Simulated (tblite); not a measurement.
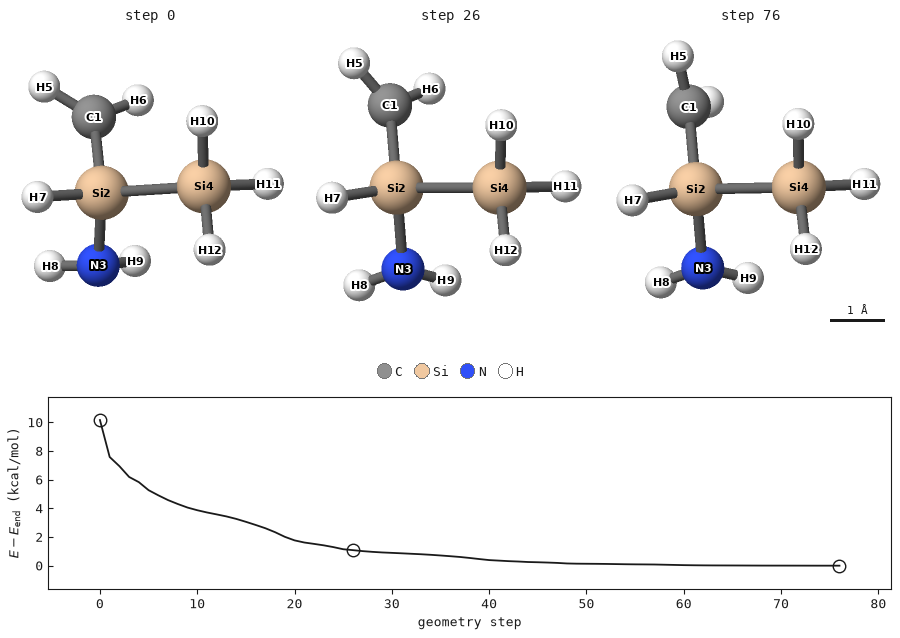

Frames of a relaxation of CH₈NSi₂ (multiplicity 2), marked on the history of the run. Style: ball-and-stick. Shown from a free direction.

All numbers below come from GFN2-xTB geometry optimisation, gas phase (tblite 0.8.0). 

What happens along the run?

After 76 geometry steps the energy has fallen by 10.2 kcal/mol. The atom that moves furthest after the best rigid fit is H5 (0.99 Å). By element the largest moves are H 0.99 Å, C 0.22 Å, Si 0.15 Å, N 0.11 Å. Among the contacts that change: C1–Si2 1.792 → 1.830 Å, Si2–N3 1.696 → 1.733 Å, Si4–H12 1.501 → 1.464 Å, Si4–H10 1.489 → 1.465 Å. Bond angles that change, for instance: C1–Si2–N3 106.2° → 117.2°, N3–Si2–Si4 114.2° → 104.1°, Si2–N3–H8 108.5° → 117.6°. Among other motions, groups turn about C1–Si2 by about 55°. Cost: 0.22 s on 1 thread of AMD EPYC 9R45 96-Core Processor, on a shared host. From step 0 to 26: H5 moves most (0.56 Å), energy −9.08 kcal/mol. From step 26 to 76: H6 moves most (0.53 Å), energy −1.08 kcal/mol.

```
step  E − E(0), kcal/mol
   0                0.00
   1               -2.58
   2               -3.22
   3               -3.97
   4               -4.33
   5               -4.89
   6               -5.25
   7               -5.59
   8               -5.86
   9               -6.11
  10               -6.29
  13               -6.73
  17               -7.55
  20               -8.40
  24               -8.87
  27               -9.15
  31               -9.30
  34               -9.41
  38               -9.63
  41               -9.81
  45               -9.93
  48              -10.01
  52              -10.04
  55              -10.07
  59              -10.11
  62              -10.14
  66              -10.15
  69              -10.16
  73              -10.16
  76              -10.16
```
